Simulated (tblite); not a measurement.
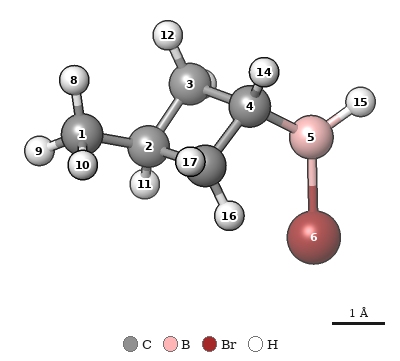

Starting structure of C5H10BBr. Style: ball-and-stick. Shown at a tilt.

Method: tblite, GFN2-xTB geometry optimisation, gas phase.

```xyz
17

C    -1.9269   -0.9425    0.4658
C    -0.5152   -0.7569    0.0049
C    -0.2568    0.3812   -0.9384
C     0.6802    1.0615    0.0104
B     2.2075    0.8768   -0.3576
Br    3.2043   -0.6604    0.4052
C     0.3056   -0.0020    1.0417
H    -2.6067   -0.1268    0.1418
H    -2.3009   -1.9125    0.0732
H    -1.9327   -0.9313    1.5817
H    -0.0111   -1.7077   -0.3059
H    -1.1591    1.0196   -1.1189
H     0.2462    0.0119   -1.8319
H     0.3870    2.0609    0.3399
H     2.7622    1.8120   -0.8345
H     1.2002   -0.5656    1.3659
H    -0.2909    0.3938    1.8951
```

Question: Predict the outcome.

Answer: The largest move after the best rigid fit is that of H10, 0.77 Å. By element the largest moves are H 0.77 Å, Br 0.44 Å, C 0.20 Å, B 0.08 Å. Near-neighbour distances that change, for instance: Br6–H16 2.224 → 2.882 Å, B5–Br6 1.985 → 1.863 Å, C3–C4 1.497 → 1.565 Å, C2–C3 1.501 → 1.538 Å. Bond angles that change, for instance: B5–C4–C7 108.2° → 119.6°, H12–C3–H13 115.6° → 108.5°, C2–C3–H13 109.7° → 115.7°. Among other motions, torsion angles change about C1–C2 by about 40°. After 68 geometry steps the energy has fallen by 97.1 kJ/mol.

Final geometry:

```xyz
17

C    -1.9687   -0.9930    0.4374
C    -0.4957   -0.7492    0.1668
C    -0.1738    0.2993   -0.9110
C     0.7681    1.0402    0.0963
B     2.2556    0.9342   -0.3863
Br    3.2842   -0.5734   -0.0142
C     0.2571    0.0962    1.2089
H    -2.4820   -0.0528    0.6306
H    -2.4390   -1.4732   -0.4185
H    -2.0914   -1.6376    1.3053
H     0.0040   -1.7009   -0.0267
H    -1.0329    0.9021   -1.1974
H     0.2991   -0.0821   -1.8160
H     0.4567    2.0772    0.2431
H     2.7359    1.7646   -1.0624
H     1.0257   -0.4328    1.7709
H    -0.4099    0.5931    1.9114
```

The end point in the same view:

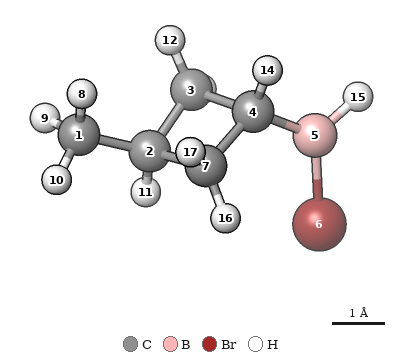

Cost: the GFN2-xTB geometry optimisation behind this (17 atoms in its input) needed 0.75 s on one thread of Arm Neoverse N1, with a peak memory of 0.18 GiB. The host was shared, so the time is rough.
